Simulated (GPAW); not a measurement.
**Ballistic transport through an Al chain with one Cu atom in line, from relaxation to T(E)**

How well does an Al chain with one Cu atom in line conduct once its atoms have relaxed, and how much do cheaper levels lose?

Method: GPAW LCAO, PAW setups; relaxation of the junction within the symmetry of its start, lead ends held, in the first sound run; inputs show where later runs differ, in GPAW 26.7.0.

### Step 1. Set-up

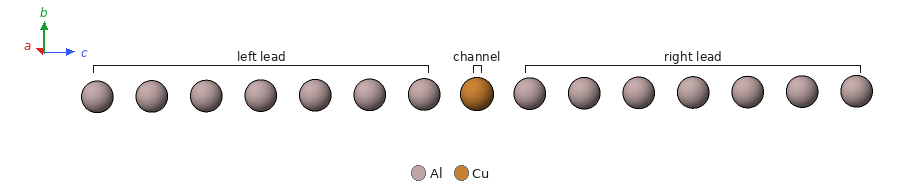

The cell as given, from the side, with the c axis across the page (aluminium light grey, copper orange).

The cell holds 15 atoms: 14 Al and 1 Cu. Its edges and angles: a = 9.000 Å, b = 9.000 Å, c = 35.848 Å, α = 90.0°, β = 90.0°, γ = 90.0°. Regions: left lead, 7 atoms (7 Al); channel, 1 atom (1 Cu); right lead, 7 atoms (7 Al). Vacuum lies along a and b. The structure is stacked along c, and the current runs across the ab planes.

### Step 2. Relaxation

Transmission follows bond lengths closely, so the atoms between the held lead ends are relaxed first, within whatever symmetry the start has.

File run.py:

```python
import json
from ase import Atoms
from ase.constraints import FixAtoms
from ase.optimize import BFGS
from gpaw import GPAW, FermiDirac

device = Atoms(
    ['Al', 'Al', 'Al', 'Al', 'Al', 'Al', 'Al', 'Cu', 'Al', 'Al', 'Al', 'Al', 'Al', 'Al', 'Al'],
    positions=[
        [4.50000, 4.50000, 1.20000],
        [4.50000, 4.50000, 3.60000],
        [4.50000, 4.50000, 6.00000],
        [4.50000, 4.50000, 8.40000],
        [4.50000, 4.50000, 10.80000],
        [4.50000, 4.50000, 13.20000],
        [4.50000, 4.50000, 15.60000],
        [4.50000, 4.50000, 17.92390],
        [4.50000, 4.50000, 20.24780],
        [4.50000, 4.50000, 22.64780],
        [4.50000, 4.50000, 25.04780],
        [4.50000, 4.50000, 27.44780],
        [4.50000, 4.50000, 29.84780],
        [4.50000, 4.50000, 32.24780],
        [4.50000, 4.50000, 34.64780]],
    cell=[[9.0, 0.0, 0.0], [0.0, 9.0, 0.0], [0.0, 0.0, 35.8478]],
    pbc=True)

device.set_constraint(FixAtoms([0, 1, 2, 3, 4, 5, 9, 10, 11, 12, 13, 14]))
device.calc = GPAW(mode='lcao', basis='dzp', xc='PBE', h=0.18,
                   kpts={'size': (1, 1, 2), 'gamma': True},
                   symmetry={'tolerance': 1e-3, 'extra_ids': [1, 1, 1, 1, 1, 1, 0, 0, 0, 1, 1, 1, 1, 1, 1]},
                   occupations=FermiDirac(0.1), maxiter=250,
                   mixer=dict(beta=0.1, nmaxold=8, weight=100.0),
                   convergence=dict(density=0.0001), txt='relax.txt')
path = []
opt = BFGS(device, maxstep=0.15)
opt.attach(lambda: path.append((device.get_potential_energy(), device.positions.tolist(), device.get_forces().tolist())))
relaxed = bool(opt.run(fmax=0.05, steps=50))
json.dump(dict(relaxed=relaxed, path=path, positions=device.positions.tolist(), moments=device.get_magnetic_moments().tolist(),
               forces=device.get_forces(apply_constraint=False).tolist()), open('result.json', 'w'))
```

Command:

```sh
$ OMP_NUM_THREADS=1 OPENBLAS_NUM_THREADS=1 python run.py
```

What it wrote:

```text
Step          Energy          fmax
BFGS:    0      -26.790758        0.751066
BFGS:    1      -26.804917        0.565362
BFGS:    2      -26.823588        0.004869
```

Run time: 3.8 min. Hardware: 1 thread of Intel Xeon Platinum 8375C at 2.90GHz (Ice Lake), shared host; peak memory 1.6 GiB.

Relaxation path:

| step | energy less that of the first step (eV) | largest force (eV/Å) |
| --- | --- | --- |
| 1 | 0.0000 | 0.7511 |
| 2 | -0.0144 | 0.5654 |
| 3 | -0.0335 | 0.0049 |

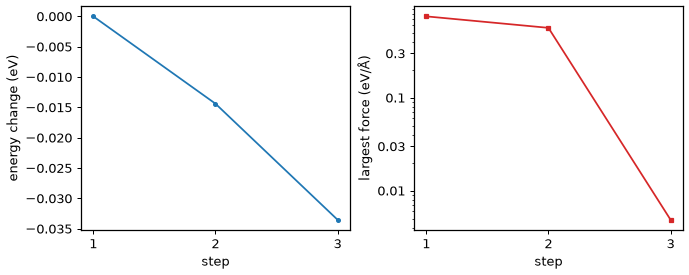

Energy and largest force along the relaxation.

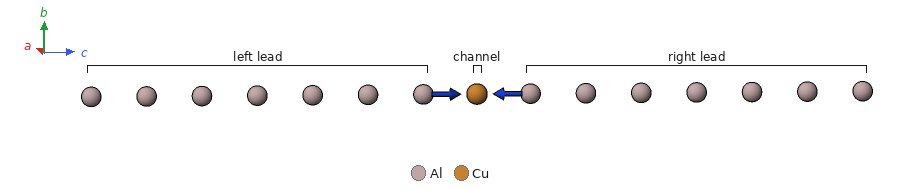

Displacements in the relaxation, exaggerated; the longest in the cell stands for 0.04 Å.

The atoms that moved most (Å):

| atom | dx | dy | dz | length |
| --- | --- | --- | --- | --- |
| Al7 | 0.000 | 0.000 | 0.043 | 0.043 |
| Al9 | 0.000 | 0.000 | -0.043 | 0.043 |

The relaxed structure:

```cif
data_structure
_symmetry_space_group_name_H-M 'P 1'
_symmetry_Int_Tables_number 1
_cell_length_a 9.0000
_cell_length_b 9.0000
_cell_length_c 35.8478
_cell_angle_alpha 90.000
_cell_angle_beta 90.000
_cell_angle_gamma 90.000
_cell_volume 2903.67
loop_
_atom_site_label
_atom_site_type_symbol
_atom_site_fract_x
_atom_site_fract_y
_atom_site_fract_z
_atom_site_occupancy
Al1 Al 0.50000 0.50000 0.03347 1
Al2 Al 0.50000 0.50000 0.10042 1
Al3 Al 0.50000 0.50000 0.16737 1
Al4 Al 0.50000 0.50000 0.23432 1
Al5 Al 0.50000 0.50000 0.30127 1
Al6 Al 0.50000 0.50000 0.36822 1
Al7 Al 0.50000 0.50000 0.43638 1
Cu8 Cu 0.50000 0.50000 0.50000 1
Al9 Al 0.50000 0.50000 0.56362 1
Al10 Al 0.50000 0.50000 0.63178 1
Al11 Al 0.50000 0.50000 0.69873 1
Al12 Al 0.50000 0.50000 0.76568 1
Al13 Al 0.50000 0.50000 0.83263 1
Al14 Al 0.50000 0.50000 0.89958 1
Al15 Al 0.50000 0.50000 0.96653 1
```

The relaxation lowered the energy of the cell by 0.0335 eV (energies extrapolated to zero smearing; the optimiser's log prints free energies). The largest force left on a free atom is 0.0049 eV/Å.

### Step 3. Double-zeta polarised basis

The script solves lead and junction separately, takes H and S in the orbital basis, and joins semi-infinite leads through their self-energies; the dzp basis is the working standard.

This step: GPAW LCAO, PAW setups; Landauer transmission from Green's functions with principal layers (ASE), zero bias (GPAW 26.7.0).

File run.py:

```python
import json
import numpy as np
from ase import Atoms
from ase.transport.calculators import TransportCalculator
from gpaw import GPAW, FermiDirac
from gpaw.lcao.tools import get_lcao_hamiltonian
from scipy.linalg import eigh

# The junction with lead layers at both ends, along the third cell vector
device = Atoms(
    ['Al', 'Al', 'Al', 'Al', 'Al', 'Al', 'Al', 'Cu', 'Al', 'Al', 'Al', 'Al', 'Al', 'Al', 'Al'],
    positions=[
        [4.50000, 4.50000, 1.20000],
        [4.50000, 4.50000, 3.60000],
        [4.50000, 4.50000, 6.00000],
        [4.50000, 4.50000, 8.40000],
        [4.50000, 4.50000, 10.80000],
        [4.50000, 4.50000, 13.20000],
        [4.50000, 4.50000, 15.64339],
        [4.50000, 4.50000, 17.92390],
        [4.50000, 4.50000, 20.20441],
        [4.50000, 4.50000, 22.64780],
        [4.50000, 4.50000, 25.04780],
        [4.50000, 4.50000, 27.44780],
        [4.50000, 4.50000, 29.84780],
        [4.50000, 4.50000, 32.24780],
        [4.50000, 4.50000, 34.64780]],
    cell=[[9.0, 0.0, 0.0], [0.0, 9.0, 0.0], [0.0, 0.0, 35.8478]],
    pbc=True)

# One principal layer of the lead: the first 4 atoms of the device
lead = Atoms(
    ['Al', 'Al', 'Al', 'Al'],
    positions=[
        [4.50000, 4.50000, 1.20000],
        [4.50000, 4.50000, 3.60000],
        [4.50000, 4.50000, 6.00000],
        [4.50000, 4.50000, 8.40000]],
    cell=[[9.0, 0.0, 0.0], [0.0, 9.0, 0.0], [0.0, 0.0, 9.6]],
    pbc=True)

settings = dict(mode='lcao', basis='dzp', xc='PBE', h=0.2,
                occupations=FermiDirac(0.1), maxiter=250,
                mixer=dict(beta=0.1, nmaxold=8, weight=100.0),
                convergence=dict(density=0.0001))
energies = np.arange(-2, 2 + 1e-9, 0.025)
eta = 0.0001
n1, n2 = 1, 1
# k and -k transmit alike, so half of the mesh across the current serves
mesh = [(i, j) for i in range(n1) for j in range(n2) if (i, j) <= (-i % n1, -j % n2)]
weights = np.array([1 if (i, j) == (-i % n1, -j % n2) else 2 for i, j in mesh]) / (n1 * n2)


def ground_state(atoms, size, txt):
    atoms.calc = GPAW(kpts={'size': size, 'gamma': True}, symmetry={'tolerance': 1e-3}, txt=txt, **settings)
    atoms.get_potential_energy()
    return atoms.calc.get_fermi_level()


def blocks(atoms, fermi, points, nz, cells):
    """H - E_F S and S between cell 0 and the cells above it, at each point across the current."""
    kz = np.arange(nz) / nz
    calc = atoms.calc.fixed_density(kpts=[(*k, z) for k in points for z in kz], symmetry='off', txt=None)
    H, S = get_lcao_hamiltonian(calc)
    H = (H - fermi * S).reshape(len(H), len(points), nz, *S.shape[1:])
    S = S.reshape(H.shape[1:])
    phases = [np.exp(-2j * np.pi * kz * R) / nz for R in cells]
    return [(np.einsum('skzij,z->ksij', H, p), np.einsum('kzij,z->kij', S, p)) for p in phases]


def pair(a, b):
    return np.block([[a, b], [b.T.conj(), a]])


def count_channels(h, s, cells, nk=240):
    """Half the number of times that the lead's bands cross each energy, unfolded to its shortest repeat."""
    b = len(h) // cells
    bands = []
    for k in (np.arange(nk + 1) + 0.5) / nk:
        hk, sk = h[:b, :b].copy(), s[:b, :b].copy()
        for R in range(1, cells):
            phase, block = np.exp(2j * np.pi * k * R), slice(R * b, (R + 1) * b)
            hk += h[:b, block] * phase + (h[:b, block] * phase).T.conj()
            sk += s[:b, block] * phase + (s[:b, block] * phase).T.conj()
        w, u = eigh(sk)
        x = u[:, w > 1e-5] / w[w > 1e-5]**0.5  # drop near-dependent combinations
        bands.append(np.r_[eigh(x.T.conj() @ hk @ x, eigvals_only=True), [1e9] * (w <= 1e-5).sum()])
    below = np.array(bands)[:, :, None] < energies
    return (below[1:] != below[:-1]).sum((0, 1)) / 2


fermi_lead = ground_state(lead, (1, 1, 12), 'lead.txt')
fermi_device = ground_state(device, (1, 1, 2), 'device.txt')
T, channels, eigen, tail, misfit, shifts = [], [], [], 0.0, 0.0, []
for first in range(0, len(mesh), 493):
    points = [(i / n1, j / n2) for i, j in mesh[first:first + 493]]
    (H0k, S0k), (H1k, S1k), (H2k, _) = blocks(lead, fermi_lead, points, 5, range(3))
    [(Hk, Sk)] = blocks(device, fermi_device, points, 2, [0])
    tail = max(tail, abs(H2k).max())
    for H0, S0, H1, S1, H, S in zip(H0k, S0k, H1k, S1k, Hk, Sk):
        n = len(S0)
        # Shift the lead onto the potential of the device's first layer
        shift = ((H[:, 0, 0] - H0[:, 0, 0]) / S0[0, 0]).real.mean()
        shifts.append(shift)
        misfit = max(misfit, abs(H[:, :n, :n] - H0 - shift * S0).max())
        Tk, Ck, Ek = [], [], []
        for s in range(len(H)):
            t = s % len(H0)  # a lead without moments serves both spins
            h1, s1 = pair(H0[t] + shift * S0, H1[t] + shift * S1), pair(S0, S1)
            leads = dict(h1=h1, s1=s1, energies=energies, eta=eta, eta1=eta, eta2=eta)
            calc = TransportCalculator(h=H[s], s=S, eigenchannels=3, **leads)
            Tk.append(calc.get_transmission())
            Ek.append(np.sort(calc.eigenchannels_ne, axis=0)[::-1])
            Ck.append(count_channels(h1, s1, 8))
        T.append(Tk)
        channels.append(Ck)
        eigen.append(Ek)
T, channels = np.array(T), np.array(channels)
mean, open_channels = np.einsum('kse,k->se', T, weights), np.einsum('kse,k->se', channels, weights)

print(f'basis functions: device {len(S)}, principal layer {n}')
print(f'Fermi level: lead {fermi_lead:.4f} eV, device {fermi_device:.4f} eV; lead shifted by {np.mean(shifts):.4f} eV')
print(f'largest coupling past the next layer {tail:.2e} eV, largest misfit of the first layer {misfit:.3f} eV')
print('  E-E_F (eV)   ' + 'T (one spin)  channels')
for e, t, c in zip(energies, mean.T, open_channels.T):
    print(f'{e:10.3f}  ', *[f'{x:11.4e}' for x in t], *[f'{x:9.4f}' for x in c])

kT = 8.617333e-5 * 300
fine = np.linspace(energies[0], energies[-1], 4001)
both = np.exp(np.interp(fine, energies, np.log(np.maximum(mean.sum(0) * 2 / len(mean), 1e-30))))
fermi = lambda mu: 1 / (1 + np.exp(np.clip((fine - mu) / kT, -200, 200)))
slope = fermi(0) * (1 - fermi(0)) / kT
G = np.trapezoid(both * slope, fine) / 2
seebeck = -np.trapezoid(both * slope * fine, fine) / (2 * G * 300) * 1e6
print(f'conductance at 300 K: {G:.5g} G0 a cell; thermopower {seebeck:.4g} uV/K')
bias = [0.1, 0.2, 0.5, 1.0, 1.5, 2.0]
current = [38.74 * np.trapezoid(both * (fermi(V / 2) - fermi(-V / 2)), fine) for V in bias]
for V, I in zip(bias, current):
    print(f'current from the zero-bias T(E) at {V} V: {I:.5g} uA')
zero = abs(energies).argmin()
json.dump(dict(energies=energies.tolist(), T=mean.tolist(), channels=open_channels.tolist(), G=G, seebeck=seebeck,
               bias=bias, current=current, tail=tail, misfit=misfit, shift=np.mean(shifts), n_device=len(S), n_lead=n,
               fermi=[fermi_lead, fermi_device], energy=device.get_potential_energy(),
               moments=device.get_magnetic_moments().tolist(), mesh=mesh, weights=weights.tolist(),
               T_k=T[:, :, zero].tolist(), eigen=np.array(eigen[0]).tolist()), open('result.json', 'w'))
```

What it wrote:

```text
basis functions: device 197, principal layer 52
Fermi level: lead -3.1259 eV, device -3.0513 eV; lead shifted by 0.0041 eV
largest coupling past the next layer 1.49e-15 eV, largest misfit of the first layer 0.016 eV
  E-E_F (eV)   T (one spin)  channels
    -2.000    4.4670e-02    1.0000
    -1.975    9.3511e-02    1.0000
    -1.950    1.5705e-01    1.0000
    -1.925    2.3170e-01    1.0000
    -1.900    3.1344e-01    1.0000
    -1.875    3.9837e-01    1.0000
    -1.850    4.8305e-01    1.0000
    -1.825    5.6474e-01    1.0000
    -1.800    6.4142e-01    1.0000
    -1.775    7.1172e-01    1.0000
    -1.750    7.7483e-01    1.0000
    -1.725    8.3030e-01    1.0000
    -1.700    8.7797e-01    1.0000
    -1.675    9.1779e-01    1.0000
    -1.650    9.4975e-01    1.0000
    -1.625    9.7383e-01    1.0000
[...]
1.825    1.6798e+00    3.0000
     1.850    1.6906e+00    3.0000
     1.875    1.7008e+00    3.0000
     1.900    1.7104e+00    3.0000
     1.925    1.7195e+00    3.0000
     1.950    1.7280e+00    3.0000
     1.975    1.7361e+00    3.0000
     2.000    1.7436e+00    3.0000
conductance at 300 K: 0.71907 G0 a cell; thermopower -9.953 uV/K
current from the zero-bias T(E) at 0.1 V: 5.5379 uA
current from the zero-bias T(E) at 0.2 V: 10.881 uA
current from the zero-bias T(E) at 0.5 V: 24.38 uA
current from the zero-bias T(E) at 1.0 V: 39.7 uA
current from the zero-bias T(E) at 1.5 V: 54.503 uA
current from the zero-bias T(E) at 2.0 V: 71.328 uA
```

Wall time 88 s (1 thread); peak memory 1.2 GiB.

Numbers from this step:

| Property | Result |
| --- | --- |
| conductance | 0.7191 G₀ |
| thermopower | -9.953 μV/K |
| largest coupling past the next principal layer | 1.49e-15 eV |
| largest misfit of the first principal layer | 0.01625 eV |
| shift that aligns the lead | 0.004051 eV |
| basis functions of the junction | 197 |
| basis functions of a principal layer | 52 |
| transmission at the Fermi level (one spin) | 0.7314 |
| open channels of the lead at the Fermi level (one spin) | 2 |

One spin. Transmission, zone mean against energy, zero at the Fermi level:

| energy (eV) | transmission, zone mean |
| --- | --- |
| -2.0000 | 0.0447 |
| -1.7500 | 0.775 |
| -1.5750 | 0.998 |
| -1.5000 | 0.965 |
| -1.2500 | 6.3e-8 |
| -1.0000 | 3.3e-9 |
| -0.7500 | 2.5e-10 |
| -0.5000 | 1.4e-11 |
| -0.2500 | 0.212 |
| 0.0000 | 0.731 |
| 0.2500 | 0.750 |
| 0.5000 | 0.730 |
| 0.7500 | 0.806 |
| 1.0000 | 0.975 |
| 1.2500 | 1.27 |
| 1.5000 | 1.49 |
| 1.7500 | 1.64 |
| 2.0000 | 1.74 |

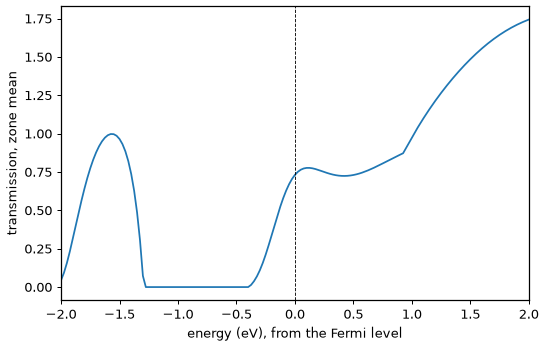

Transmission, zone mean, plotted against energy.

Crossings of the lead's bands, unfolded to its shortest repeat. Open channels, zone mean against energy, zero at the Fermi level:

| energy (eV) | open channels, zone mean |
| --- | --- |
| -2.000 | 1 |
| -1.800 | 1 |
| -1.600 | 1 |
| -1.400 | 1 |
| -1.200 | 0 |
| -1.000 | 0 |
| -0.800 | 0 |
| -0.600 | 0 |
| -0.400 | 0 |
| -0.200 | 2 |
| 0.000 | 2 |
| 0.200 | 2 |
| 0.400 | 2 |
| 0.600 | 2 |
| 0.800 | 2 |
| 1.000 | 3 |
| 1.200 | 3 |
| 1.400 | 3 |
| 1.600 | 3 |
| 1.800 | 3 |
| 2.000 | 3 |

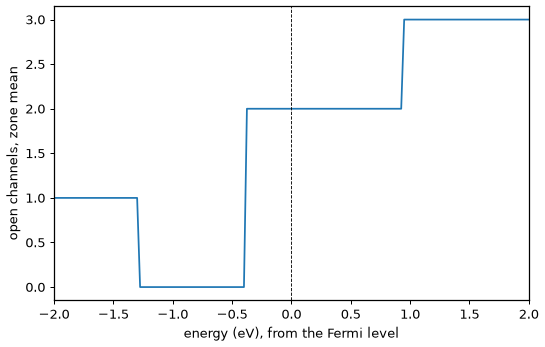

Open channels, zone mean, plotted against energy.

Not self-consistent under bias; the bias window is split evenly. Current through one cell, from the zero-bias transmission against bias:

| bias (V) | current through one cell, from the zero-bias transmission (μA) |
| --- | --- |
| 0.100 | 5.54 |
| 0.200 | 10.9 |
| 0.500 | 24.4 |
| 1.000 | 39.7 |
| 1.500 | 54.5 |
| 2.000 | 71.3 |

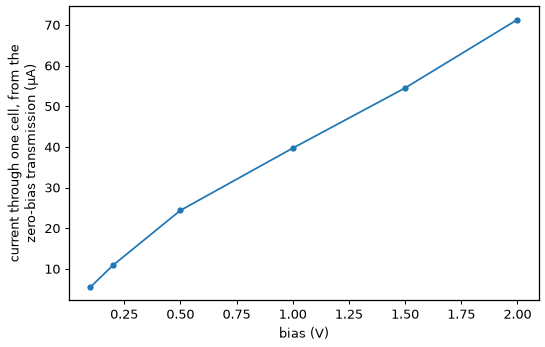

Current through one cell, from the zero-bias transmission against bias.

The transmission of the three most open eigenchannels by energy, zero at the Fermi level:

| energy (eV) | channel 1 | channel 2 | channel 3 |
| --- | --- | --- | --- |
| -2.000 | 0.0447 | 1.3e-12 | 0 |
| -1.500 | 0.965 | 1.4e-12 | 0 |
| -1.000 | 3.3e-9 | 1.3e-12 | 0 |
| -0.500 | 1.2e-11 | 1.3e-12 | 0 |
| 0.000 | 0.366 | 0.366 | 2.3e-12 |
| 0.500 | 0.365 | 0.365 | 9.1e-12 |
| 1.000 | 0.449 | 0.449 | 0.0767 |
| 1.500 | 0.513 | 0.513 | 0.460 |
| 2.000 | 0.663 | 0.540 | 0.540 |

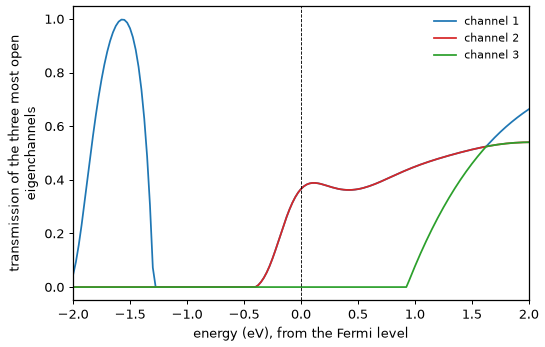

Transmission of the three most open eigenchannels against energy.

Couplings past the next layer reach 1.5e-15 eV, small enough to drop; the matrix elements of the cell's first layer differ from the bulk lead's by up to 0.016 eV. That layer keeps its own values in the calculation, and only beyond it is the lead taken as perfect. The Fermi levels of lead and junction count from different zeros of potential, one for each periodic cell; with both set to zero, the small remaining shift is what aligns them. By hand: G = 0.7191 × 77.48 μS = 55.7 μS, a resistance of 17.9 kΩ; at 0.1 V a linear junction would pass 5.57 μA, and the integral over the bias window gives 5.54 μA. Mott's formula, S = -(π²/3)(k_B²T/e) d ln T/dE, has the prefactor 7.33 μV/K·eV at 300 K; T = 0.7046 at -0.025 eV and 0.7513 at 0.025 eV give a slope of 1.28 per eV and S = -9.40 μV/K, beside -9.95 μV/K from the thermal integral, which interpolates the same grid.

[end of part 1 of 3]

[Logs are printed without paths, hosts, clocks, repeated set-up lines and the standing remarks that a program may print on its own settings, such as how far it seeks lower states.]

[Hosts, paths, dates, database ids (printed as entryN), source tags and the programs' standing remarks are cut or masked in the printed files.]
